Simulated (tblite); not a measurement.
Molecular dynamics, with input and output: C₂H₆OSeSi (part 1 of 2)

C₂H₆OSeSi, SMILES C1O[SiH2]C[Se]1, computed with IPEA1-xTB, R-SCC (tblite 0.8.0).

The geometry comes from this level: GFN2-xTB.

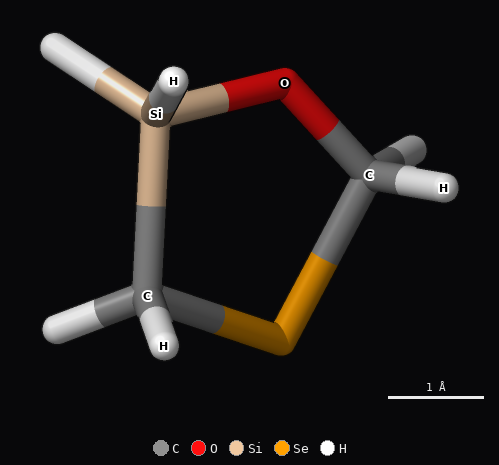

The starting structure (stick view, seen at a tilt).

## Input (xtb_job.py)
```python
import json
import numpy as np
from ase.io import read
from tblite.ase import TBLite
from ase.units import Hartree
from ase.units import Debye
from ase import units
from ase.md.velocitydistribution import MaxwellBoltzmannDistribution, Stationary, ZeroRotation
from ase.md.verlet import VelocityVerlet

atoms = read("geom.xyz")
start = atoms.get_positions()

atoms.calc = TBLite(method="IPEA1-xTB", charge=0, multiplicity=1, verbosity=0)
MaxwellBoltzmannDistribution(atoms, temperature_K=600, rng=np.random.default_rng(309))
Stationary(atoms)
ZeroRotation(atoms)
dyn = VelocityVerlet(atoms, timestep=0.1 * units.fs, trajectory="md.traj", logfile="-", loginterval=30)
dyn.run(600)
print(f"Potential energy: {atoms.get_potential_energy() / Hartree:.6f} Eh")
print(f"Dipole: {np.linalg.norm(atoms.get_dipole_moment()) / Debye:.4f} D")
for a, q in zip(atoms, atoms.get_charges()):
    print(f"{a.symbol}{a.index + 1} {q:+.4f}")
print("Final positions (angstrom):")
for a in atoms:
    print(f"{a.symbol:<2} {a.x:12.6f} {a.y:12.6f} {a.z:12.6f}")
json.dump(dict(energy=atoms.get_potential_energy(), forces=atoms.get_forces().tolist(), dipole=atoms.get_dipole_moment().tolist(), charges=atoms.get_charges().tolist(),
               symbols=atoms.get_chemical_symbols(), start=start.tolist(), final=atoms.positions.tolist()), open("results.json", "w"))
```

## File geom.xyz
```
11

C     -0.670570     1.484220     0.150290
O     -0.665080     0.478480     1.081250
Si     0.152050    -0.911520     0.866220
C      0.588250    -0.813900    -0.998050
Se    -0.386430     0.750310    -1.679540
H     -1.638180     1.995830     0.150560
H      0.129160     2.209560     0.346990
H     -0.799950    -1.963640     1.185710
H      1.383180    -0.886720     1.653730
H      0.255870    -1.675320    -1.573290
H      1.651720    -0.667300    -1.183870
```

Launch command:
```bash
python xtb_job.py
```

## The program's output
```
Time[ps]      Etot[eV]     Epot[eV]     Ekin[eV]    T[K]
0.0000        -500.2918    -501.5609       1.2691   892.5
0.0030        -500.2914    -501.0779       0.7865   553.1
0.0060        -500.2916    -501.0309       0.7393   520.0
0.0090        -500.2917    -501.0478       0.7561   531.8
0.0120        -500.2913    -500.7906       0.4993   351.1
0.0150        -500.2917    -501.1638       0.8721   613.4
0.0180        -500.2915    -500.9228       0.6313   444.0
0.0210        -500.2914    -500.7403       0.4489   315.7
0.0240        -500.2917    -501.1185       0.8268   581.5
0.0270        -500.2914    -500.8588       0.5674   399.0
0.0300        -500.2917    -501.0266       0.7350   516.9
0.0330        -500.2917    -501.0030       0.7113   500.2
0.0360        -500.2914    -500.6282       0.3368   236.9
0.0390        -500.2918    -501.1794       0.8876   624.3
0.0420        -500.2916    -501.0280       0.7364   517.9
0.0450        -500.2915    -501.0650       0.7734   544.0
0.0480        -500.2917    -501.2462       0.9545   671.3
0.0510        -500.2914    -501.0325       0.7411   521.3
0.0540        -500.2917    -501.2941       1.0024   705.0
0.0570        -500.2916    -501.1234       0.8318   585.0
0.0600        -500.2914    -500.8391       0.5477   385.2
Potential energy: -18.405499 Eh
Dipole: 0.6648 D
C1 +0.0647
O2 -0.2399
Si3 +0.2024
C4 -0.0696
Se5 -0.0510
H6 +0.0561
H7 +0.0603
H8 -0.0588
H9 -0.0542
H10 +0.0458
H11 +0.0441
Final positions (angstrom):
C     -0.945622     1.519348     0.131191
O     -0.599736     0.450419     1.066086
Si     0.222431    -0.865242     0.836806
C      0.350165    -0.978413    -0.991887
Se    -0.327517     0.768331    -1.665355
H     -2.024207     1.584440     0.093587
H     -0.461382     2.552209     0.392889
H     -0.531276    -2.041610     1.351900
H      1.456306    -0.928413     1.523676
H     -0.341189    -1.671770    -1.222080
H      1.384332    -1.196562    -1.457110
```

## Trajectory as extended XYZ (Å, eV, eV/Å), 19 of the 21 frames kept, from step=0 to step=600
```
11
Properties=species:S:1:pos:R:3:forces:R:3 step=0 time_fs=0.0 energy=-501.56088 temperature=892.5
C    -0.6706    1.4842    0.1503   -0.3999   1.3421  -0.0956
O    -0.6651    0.4785    1.0813    0.9117  -1.2354  -0.3876
Si    0.1520   -0.9115    0.8662   -0.4937   0.3755   0.5798
C     0.5883   -0.8139   -0.9980    0.1006  -0.3951   0.7119
Se   -0.3864    0.7503   -1.6795   -0.1115   0.1154   0.3651
H    -1.6382    1.9958    0.1506    0.2519  -0.0582  -0.1519
H     0.1292    2.2096    0.3470   -0.3321  -0.2015  -0.1194
H    -0.8000   -1.9636    1.1857    0.6007   0.3058  -0.0117
H     1.3832   -0.8867    1.6537   -0.6553  -0.2476  -0.2910
H     0.2559   -1.6753   -1.5733    0.0938   0.0461  -0.2943
H     1.6517   -0.6673   -1.1839    0.0341  -0.0472  -0.3054
11
Properties=species:S:1:pos:R:3:forces:R:3 step=30 time_fs=3.0 energy=-501.07790 temperature=553.1
C    -0.6819    1.5138    0.1460    1.9213   0.6337   1.0021
O    -0.6744    0.4378    1.0861    0.6684   1.3076  -1.5366
Si    0.1609   -0.9218    0.8817    1.1162   1.5744   0.2567
C     0.5636   -0.8202   -0.9683    3.8252   2.3660   1.1131
Se   -0.3863    0.7574   -1.6912   -0.1255  -0.1391   0.8145
H    -1.6296    2.0362    0.2059    0.0719   0.0159  -0.2524
H     0.2009    2.2565    0.3165   -2.2221  -1.8053  -0.0889
H    -0.7485   -1.8757    1.2753   -0.7078  -1.2743   0.4539
H     1.4412   -0.9093    1.5918   -0.6754  -0.1657  -0.1687
H     0.3235   -1.6664   -1.4859   -1.3687  -2.7164  -2.2571
H     1.7107   -0.7301   -1.2206   -2.5035   0.2034   0.6633
11
Properties=species:S:1:pos:R:3:forces:R:3 step=60 time_fs=6.0 energy=-501.03088 temperature=520.0
C    -0.6828    1.5459    0.1480   -1.4264  -3.6230   0.4825
O    -0.6801    0.4036    1.0831    0.2860   2.7534  -1.8457
Si    0.1724   -0.9280    0.8981   -0.2511   0.5119   0.1816
C     0.5615   -0.8159   -0.9337   -1.0087  -3.2971  -2.3097
Se   -0.3863    0.7644   -1.7020   -0.1428  -0.2707   1.2344
H    -1.6165    2.0765    0.2399   -0.3014  -0.0881  -0.2902
H     0.1241    2.1818    0.2839    1.7777   1.2805   0.7510
H    -0.7408   -1.8777    1.3970   -0.1003  -0.6099   0.0876
H     1.4482   -0.9462    1.5190    0.2326  -0.0830   0.4199
H     0.2955   -1.8140   -1.5429   -0.0375   2.8061   1.3547
H     1.5953   -0.7747   -1.2122    0.9718   0.6198  -0.0661
11
Properties=species:S:1:pos:R:3:forces:R:3 step=90 time_fs=9.0 energy=-501.04781 temperature=531.8
C    -0.6911    1.5552    0.1538   -0.2901  -2.9579   0.5761
O    -0.6842    0.3840    1.0702    0.0410   3.2510  -1.7179
Si    0.1831   -0.9325    0.9152   -1.4384  -0.6845   0.7857
C     0.5534   -0.8314   -0.9133   -2.0938  -2.1085  -2.0545
Se   -0.3864    0.7711   -1.7114   -0.1002  -0.3435   1.7135
H    -1.6223    2.1075    0.2495    0.1215  -0.3793  -0.2440
H     0.1574    2.1838    0.3076    0.4223   0.3317   0.4961
H    -0.7405   -1.9296    1.5237    0.8929   0.6289  -0.6660
H     1.4707   -0.9904    1.4795    0.5084  -0.0069   0.6348
H     0.2547   -1.7672   -1.5131   -0.1213   1.7136   0.7917
H     1.5577   -0.7687   -1.2100    2.0577   0.5556  -0.3155
11
Properties=species:S:1:pos:R:3:forces:R:3 step=120 time_fs=12.0 energy=-500.79057 temperature=351.1
C    -0.7014    1.5429    0.1638    2.7450  -0.8232   0.8024
O    -0.6880    0.3816    1.0481    0.0636   2.7242  -1.2364
Si    0.1901   -0.9388    0.9347   -0.3291  -0.4233   1.0399
C     0.5351   -0.8575   -0.9056    3.7590   4.1538   0.2960
Se   -0.3867    0.7773   -1.7190    0.0195  -0.3301   2.1466
H    -1.6218    2.1090    0.2388    0.0923  -0.2950  -0.1143
H     0.2299    2.2185    0.3718   -2.5172  -1.6345  -0.3151
H    -0.6727   -1.9368    1.5986    0.6112   0.5880  -0.6736
H     1.5269   -1.0342    1.4895   -0.4120   0.1896   0.2071
H     0.1876   -1.6211   -1.4497   -1.6549  -3.7564  -2.9950
H     1.6540   -0.7230   -1.2233   -2.3773  -0.3931   0.8425
11
Properties=species:S:1:pos:R:3:forces:R:3 step=180 time_fs=18.0 energy=-500.92278 temperature=444.0
C    -0.6909    1.4905    0.1891   -1.2734  -0.0991  -1.7107
O    -0.6931    0.4089    0.9905    0.6004  -1.8303   1.3416
Si    0.2040   -0.9502    0.9789    0.0470   1.6375  -1.0203
C     0.5270   -0.8731   -0.9132   -5.2328  -1.4310  -1.5273
Se   -0.3869    0.7889   -1.7269    0.4686  -0.3249   2.2591
H    -1.6323    2.0418    0.1878   -0.0439  -0.2743  -0.0744
H     0.0931    2.1320    0.4692    1.3785   1.3185  -0.0539
H    -0.5041   -1.9232    1.6599   -1.0058  -0.8135   0.3195
H     1.5260   -1.0558    1.5438   -0.0440   0.4495   0.0545
H    -0.0102   -1.6636   -1.5929    1.9275   1.4765   1.6354
H     1.5114   -0.7349   -1.1525    3.1778  -0.1090  -1.2236
11
Properties=species:S:1:pos:R:3:forces:R:3 step=210 time_fs=21.0 energy=-500.74027 temperature=315.7
C    -0.6937    1.4587    0.1880    1.4613   4.0019  -1.4730
O    -0.6916    0.4150    0.9686    0.9684  -3.4465   2.5154
Si    0.2118   -0.9497    0.9980   -1.6506   0.4489  -0.8940
C     0.4914   -0.8875   -0.9343    3.5114   3.9538   1.8890
Se   -0.3863    0.7942   -1.7271    0.6671  -0.5399   1.9765
H    -1.6529    1.9781    0.1527    0.1305   0.0418   0.0309
H     0.1504    2.2115    0.5092   -1.9968  -1.5279  -1.2169
H    -0.5236   -1.9998    1.7155    0.0735   0.7375  -0.7137
H     1.4954   -1.0123    1.5748    0.6018   0.3667   0.3027
H     0.0776   -1.5707   -1.5348   -1.6657  -3.6825  -2.8289
H     1.6109   -0.7828   -1.2034   -2.1008  -0.3539   0.4120
11
Properties=species:S:1:pos:R:3:forces:R:3 step=240 time_fs=24.0 energy=-501.11852 temperature=581.5
C    -0.6886    1.4523    0.1758   -0.4169   2.3035  -2.0160
O    -0.6850    0.4033    0.9597    1.0097  -3.0792   2.5602
Si    0.2152   -0.9476    1.0142   -1.3516  -0.0075  -0.9932
C     0.4718   -0.8827   -0.9486    1.2759  -0.8436  -1.3669
Se   -0.3851    0.7989   -1.7251    0.7827  -0.7949   1.5599
H    -1.6665    1.9178    0.1195   -0.1840   0.3265   0.0713
H     0.0724    2.1894    0.4583   -0.1580  -0.0938  -0.4151
H    -0.5429   -2.0230    1.7169    0.4072   1.0366  -0.8620
H     1.5066   -0.9374    1.6271    0.0500   0.2454  -0.0048
H     0.0873   -1.6879   -1.6257    0.1891   0.7062   0.9940
H     1.5773   -0.8548   -1.2320   -1.6041   0.2008   0.4726
11
Properties=species:S:1:pos:R:3:forces:R:3 step=270 time_fs=27.0 energy=-500.85877 temperature=399.0
C    -0.6884    1.4599    0.1491   -3.2648  -1.5276  -1.7524
O    -0.6732    0.3761    0.9642    0.5516  -0.3546   1.3272
Si    0.2146   -0.9452    1.0273    0.3778   0.6015  -1.7057
C     0.4599   -0.8805   -0.9685   -3.7124  -2.9560  -0.9034
Se   -0.3829    0.8027   -1.7215    0.7781  -1.0257   1.1055
H    -1.6915    1.8821    0.0930    0.0139   0.2065   0.1678
H     0.0002    2.1807    0.3793    2.3065   2.1508   0.7389
H    -0.5345   -1.9682    1.6513   -0.2786  -0.2130  -0.0257
H     1.5219   -0.8422    1.6785   -0.5948   0.0134  -0.3938
H     0.0878   -1.7864   -1.6707    0.3467   2.5277   2.2661
H     1.4494   -0.9110   -1.2327    3.4760   0.5770  -0.8244
11
Properties=species:S:1:pos:R:3:forces:R:3 step=300 time_fs=30.0 energy=-501.02661 temperature=516.9
C    -0.7062    1.4619    0.1116    0.5353   0.8257   0.8067
O    -0.6585    0.3472    0.9757   -0.3759   2.9040  -0.1605
Si    0.2153   -0.9411    1.0350    1.6549   0.7601  -2.4520
C     0.4308   -0.8962   -0.9946    2.6535   1.2037   1.7383
Se   -0.3800    0.8054   -1.7166    0.6599  -1.2272   0.6002
H    -1.7153    1.8656    0.0810    0.2081   0.2093   0.2617
H     0.0617    2.2910    0.3439   -1.6544  -1.9906  -0.1419
H    -0.5513   -1.9329    1.5830   -0.8717  -1.3021   0.6066
H     1.4927   -0.7460    1.6997   -0.3544  -0.2248  -0.2989
H     0.1047   -1.7080   -1.5533   -1.5983  -1.7802  -1.3038
H     1.5192   -0.9184   -1.2770   -0.8571   0.6222   0.3438
```

The tblite run behind this (11 atoms in its input) took 12 s (wall time) on one thread of Intel Xeon at 2.5 GHz (Skylake/Cascade Lake). The host was shared with other jobs, which can slow a run.
